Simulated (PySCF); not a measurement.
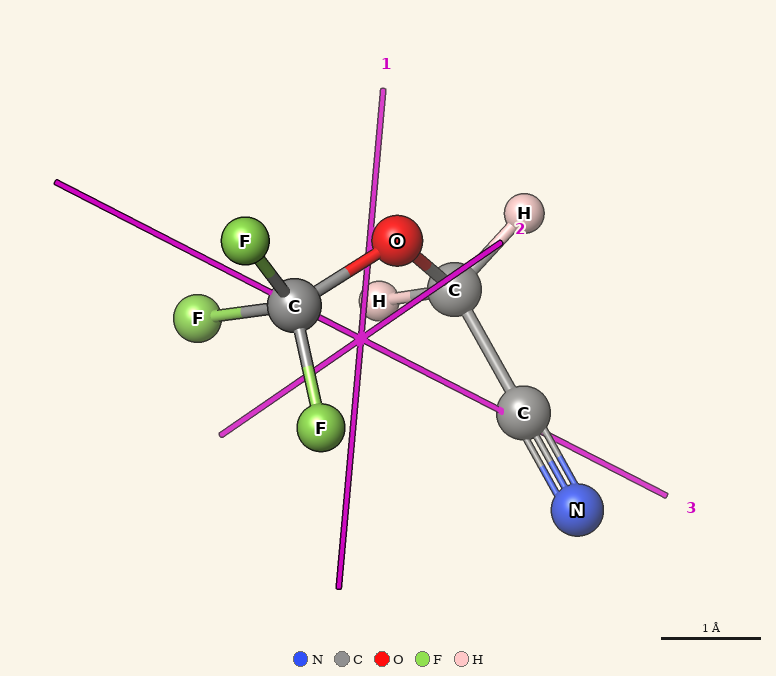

The three principal axes of inertia are drawn and numbered. Depth is shown by fading: the farther an atom, the more it takes the colour of the background. The geometry was computed by an optimisation with GFN2-xTB. No frequency run is at hand to confirm it as a minimum. Masses are those of the most abundant isotopes; constants are for the rigid equilibrium geometry.

Which line is the a axis (least moment of inertia), which b and which c?

Answer. a is line 3, b is line 1, c is line 2; the moments are 121, 349, 377 u Å².

What kind of rotor is it, and what are its rotational constants in GHz?

Answer. An asymmetric top (C1): A = 4.17, B = 1.45, C = 1.34 GHz. Ray's parameter κ is −0.92, close to the prolate limit.

The TDDFT CAM-B3LYP/def2-SVPD run behind this (10 atoms in its input) took 36 s of wall time on one thread (processor not recorded).
